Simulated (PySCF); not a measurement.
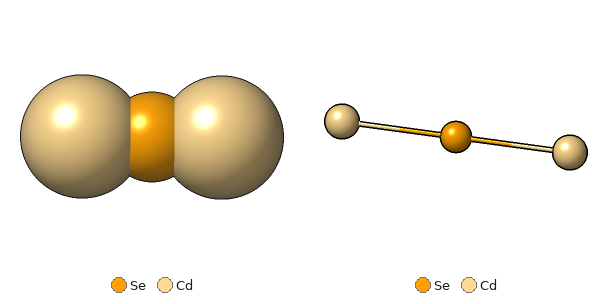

The same structure drawn twice, from different directions.

The geometry was computed by an optimisation with PBE0/def2-TZVP with core potentials.

Question: Which formula does it have?

Answer: Cd2Se, 3 atoms: 2 cadmium and 1 selenium.

Question: Which point group does it belong to?

Answer: D∞h.

Question: How many bonds of each kind are drawn?

Answer: 2 Cd–Se. Sticks follow a distance rule.

The parts below concern this one geometry. Atoms keep their numbers from picture to picture.

## Geometry

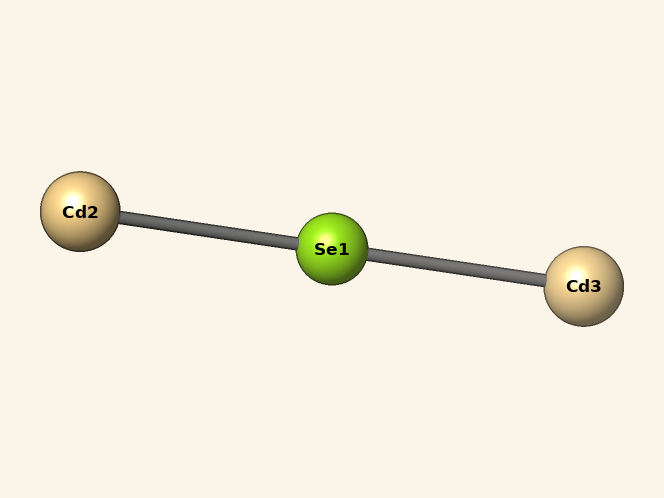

Numbered structure.

Question: What is the geometry at Se1?

Answer: Se1 has 2 neighbours (Cd2 at 2.52, Cd3 at 2.52 Å); the arrangement is linear.

## Charges

The questions are on atomic polar tensor charges. Properties computed with RKS-based PBE0, Se def2-TZVP, Cd def2-TZVP with ECP28; scalar-relativistic core potentials; density fitting (PySCF 2.14.0).

Give the atomic polar tensor charges atom by atom.

| atom | value (e) |
| --- | --- |
| Se1 | −0.12 |
| Cd2 | 0.06 |
| Cd3 | 0.06 |

## Electronic properties

Method: RKS-based PBE0, Se def2-TZVP, Cd def2-TZVP with ECP28; scalar-relativistic core potentials; density fitting (PySCF 2.14.0).

Question: Estimate the mean static polarisability.

Answer: 174.5 bohr³.

Question: What is the HOMO energy (Kohn–Sham orbital)?

Answer: −6.05 eV.

Question: Estimate the harmonic zero-point energy.

Answer: 2.4 kJ/mol.

Question: What is the HOMO–LUMO gap?

Answer: 2.51 eV.

## Vibrations

Harmonic vibrations computed with RKS-based PBE0, Se def2-TZVP, Cd def2-TZVP with ECP28; scalar-relativistic core potentials; density fitting (PySCF 2.14.0) at a stationary point of the same level.

Question: List the wavenumbers.

Answer: 4 modes: 34, 34, 131, 196 cm⁻¹.

This isn't the lowest structure that the search found: a triplet minimum of C2v symmetry lies 11 kJ/mol lower at the level of the geometry.

Cost: one of the runs behind this, made with PySCF (3 atoms in its input), took 21 s of wall time on 4 threads (processor not recorded).
